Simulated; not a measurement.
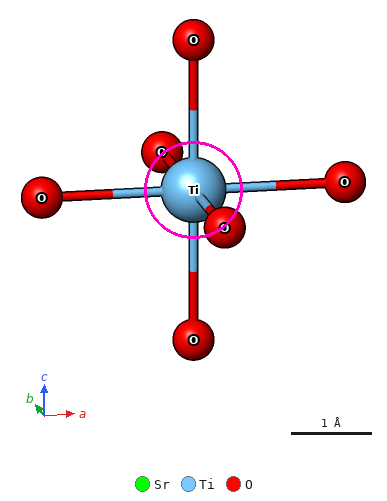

Perfect SrTiO3. A ball-and-stick model of the atoms within 3.3 Å of one point, seen slightly off an axis.

The calculation used an electronic-structure code, DFT, PBEsol, PAW, plane waves. Set-up: plane-wave cutoff 420 eV; k-point mesh 1 × 1 × 1; mesh shifted by (0.25, 0.25, 0.25); collinear spin. Fermi-Dirac smearing of 0.01 eV. A uniform background neutralises the charged cell. The axes drawn are those of the host's conventional cell.

A titanium atom is replaced by strontium at the ringed place, in charge state +2. The supercell has 40 sites, and the atoms are relaxed at the host's cell.

Q: How do the neighbours respond?

A: In the host the Ti atom has 6 O at 1.95 Å; the Sr atom ends with 6 O at 2.24 to 2.28 Å. Of the host's atoms, an oxygen atom moves furthest from its site, by 0.89 Å. The Sr atom itself moves about 0.19 Å from where it was put, the exact value depending on how a shift of the host is counted. The cell's net moment is 4.00 μB.

The relaxed defect, seen from the same direction:

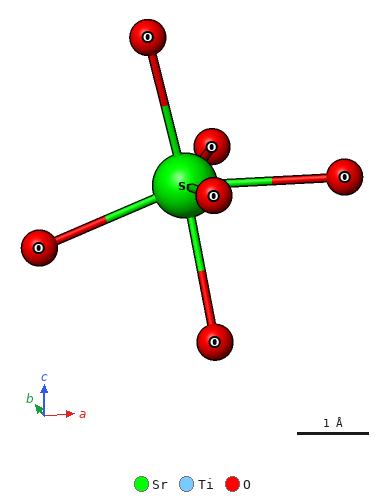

Limits of the set-up: the periodic images lie only 7.8 Å apart, so the values are limited by the cell's size; the cell is charged, on a uniform background, and energies carry no finite-size correction.

Run time: the run behind this (40 atoms in its input, 3 SCF iterations) took 2.3 min on 7 threads of Arm Neoverse V2. The command was `dft run in.yaml --threads 7 --pin off --max-ram 13300MiB --runs-dir r --events-out ev --progress --plain`. The machine was shared, and the program was a development build.
